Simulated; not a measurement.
# U-wB97M-V/STO-3G run of CH3Te (SMILES C[Te])

Aim: the vertical ionisation energy of CH3Te at U-wB97M-V/STO-3G, from 2 runs. 

The results are computed with an electronic-structure code.

75 further runs of the same task are left out: 23 that didn't finish, 52 set aside as unsound or not needed. Runs told in other sessions of the task aren't counted.

## Step 1: The system as given

CH3Te: 5 atoms, total charge 0, spin state doublet. As SMILES, `C[Te]`. The coordinates come from a PBE0-D4/def2-TZVP relaxation.

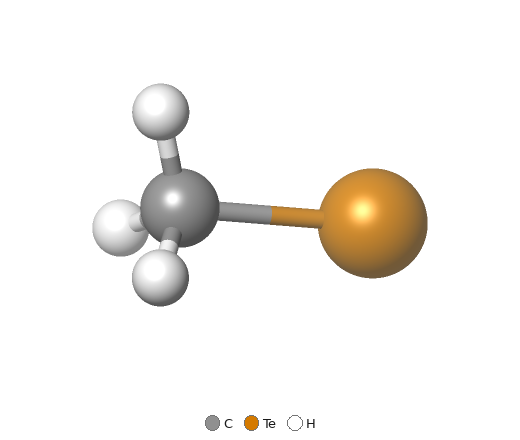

The structure, seen from a chosen angle (carbon grey, tellurium orange, hydrogen white).

## Step 2: The energy at U-wB97M-V/STO-3G

File run.yaml:

```yaml
crystal:
  periodic: [false, false, false]
  atoms:
    - {symbol: C, position_ang: [-0.203900, -0.046100, -0.001400]}
    - {symbol: Te, position_ang: [1.912000, 0.238200, 0.073400]}
    - {symbol: H, position_ang: [-0.456800, -1.054800, 0.316200]}
    - {symbol: H, position_ang: [-0.702500, 0.699400, 0.613500]}
    - {symbol: H, position_ang: [-0.498800, 0.089500, -1.043200]}
basis:
  gaussian: {orbitals: STO-3G}
magnetization: {spin_polarized: true, initial_magnetization: 1}
hamiltonian: {xc: {name: wB97M-V}}
accuracy: high
```

Command:

```console
$ dft run run.yaml --threads 1 --pin off --max-ram 2610MiB --events-out events.jsonl --progress --plain --runs-dir runs
```

The program printed:

```text
Warning: RAYON_NUM_THREADS=1 ignored (pool sized by the plan → 1); use --threads N
Functional definition: wB97M-V
  name "wB97M-V"
  parameter omega = 0.3/bohr
  parameter cx = 0.15
  parameter cx01 = 1.007
  parameter cx10 = 0.259
  parameter css00 = 0.443
  parameter css04 = -1.437
  parameter css10 = -4.535
  parameter css20 = -3.390
  parameter css43 = 4.278
  parameter cos00 = 1.000
  parameter cos10 = 1.358
  parameter cos20 = 2.924
  parameter cos21 = -8.812
  parameter cos60 = -1.390
  parameter cos61 = 9.142
  parameter b = 6.0
  parameter c = 0.01
  gx(w, u) = 1 - cx + cx01*u + cx10*w
  gss(w, u) = css00 + css04*u^4 + css10*w + css20*w^2 + css43*w^4*u^3
  gos(w, u) = cos00 + cos10*w + (cos20 + cos21*u)*w^2 + (cos60 + cos61*u)*w^6
  exchange = spin_sum(e_x_unif_sr(omega)*gx(b97_w, b97_u_x)) + cx*exact_x_sr(omega) + exact_x_lr(omega)
  correlation = spin_sum(e_c_pw_mod_same_spin*gss(b97_w, b97_u_same))
      + integral(e_c_pw_mod_opposite_spin*gos(b97_w_opposite, b97_u_opposite)) + vv10(b, c)
486 factors; integrals over basis functions are off by at most 4.9e-9 eV
142 factors; integrals over basis functions are off by at most 6.2e-10 eV
mean field evaluation 1: about -179288.3365 eV, gradient 8.2e0 eV
mean field evaluation 2: about -179288.8034 eV, gradient 5.5e0 eV
mean field evaluation 4: about -179288.9860 eV, gradient 1.1e-1 eV
mean field evaluation 8: about -179288.9684 eV, gradient 7.7e-3 eV
mean field evaluation 16: about -179288.9684 eV, gradient 4.4e-5 eV
mean field evaluation 32: about -179288.9639 eV, gradient 5.6e-2 eV
mean field -179288.96838168 eV, -6588.7480615990 hartree, gradient 2.5e-8 eV, S^2 0.750532; 2 other end points of the search recorded, 0 dependent functions left out
reference -179288.96838410 eV, -6588.7480616880 hartree; 31, 30 occupied and 4, 5 virtual orbitals, 486 factors
Total energy: -179288.96838410 eV, -6588.7480616880 hartree
```

Run time: 49 s. Hardware: 1 thread of Intel Xeon Platinum 8375C at 2.90GHz (Ice Lake), shared host; peak memory 0.57 GiB.

## Step 3: The singlet cation

File in.yaml:

```yaml
crystal:
  periodic: [false, false, false]
  atoms:
    - {symbol: C, position_ang: [-0.203900, -0.046100, -0.001400]}
    - {symbol: Te, position_ang: [1.912000, 0.238200, 0.073400]}
    - {symbol: H, position_ang: [-0.456800, -1.054800, 0.316200]}
    - {symbol: H, position_ang: [-0.702500, 0.699400, 0.613500]}
    - {symbol: H, position_ang: [-0.498800, 0.089500, -1.043200]}
basis:
  gaussian:
    orbitals: STO-3G
total_charge: 1
hamiltonian:
  xc: {name: wB97M-V}
accuracy: high
```

Command:

```console
$ dft run in.yaml --threads 1 --pin off --max-ram 2610MiB --events-out events.jsonl --progress --plain --runs-dir runs
```

The program printed:

```text
Warning: RAYON_NUM_THREADS=1 ignored (pool sized by the plan → 1); use --threads N
[... 19 set-up lines as earlier in the session ...]
  gx(w, u) = 1 - cx + cx01*u + cx10*w
  gss(w, u) = css00 + css04*u^4 + css10*w + css20*w^2 + css43*w^4*u^3
  gos(w, u) = cos00 + cos10*w + (cos20 + cos21*u)*w^2 + (cos60 + cos61*u)*w^6
[... 2 set-up lines as earlier in the session ...]
      + integral(e_c_pw_mod_opposite_spin*gos(b97_w_opposite, b97_u_opposite)) + vv10(b, c)
486 factors; integrals over basis functions are off by at most 4.9e-9 eV
140 factors; integrals over basis functions are off by at most 6.3e-10 eV
mean field evaluation 1: about -179280.6915 eV, gradient 1.1e1 eV
mean field evaluation 2: about -179280.9524 eV, gradient 7.5e0 eV
mean field evaluation 4: about -179281.1271 eV, gradient 3.1e-1 eV
mean field evaluation 8: about -179281.1058 eV, gradient 1.2e-3 eV
mean field evaluation 16: about -179281.1058 eV, gradient 1.6e-4 eV
mean field evaluation 32: about -179281.1050 eV, gradient 2.8e-1 eV
mean field -179281.10582057 eV, -6588.4591178077 hartree, gradient 1.7e-8 eV, S^2 0.000000; 2 other end points of the search recorded, 0 dependent functions left out
reference -179281.10582299 eV, -6588.4591178968 hartree; 30, 30 occupied and 5, 5 virtual orbitals, 486 factors
Total energy: -179281.10582299 eV, -6588.4591178968 hartree
```

It took 29 s on 1 thread of Intel Xeon Platinum 8375C at 2.90GHz (Ice Lake), shared host; peak memory 0.31 GiB.

## Step 4: What came out

Level: U-wB97M-V/STO-3G.

| quantity | value |
| --- | --- |
| doublet CH3Te: total energy | -6588.74806 Eh |
| doublet CH3Te: ⟨S²⟩ | 0.751 |
| singlet cation: total energy | -6588.45912 Eh |
| vertical ionisation energy (to the singlet cation) | 7.863 eV |

**Reading.** The vertical ionisation energy comes to 7.86 eV (759 kJ/mol). Only the singlet of the ionised species was computed; a triplet could lie lower. In a minimal basis such a difference can be off by several eV, whatever the method. Relativity is left out (doublet CH3Te) although the molecule holds a heavy atom. Relativity is left out (singlet cation) although the molecule holds a heavy atom.
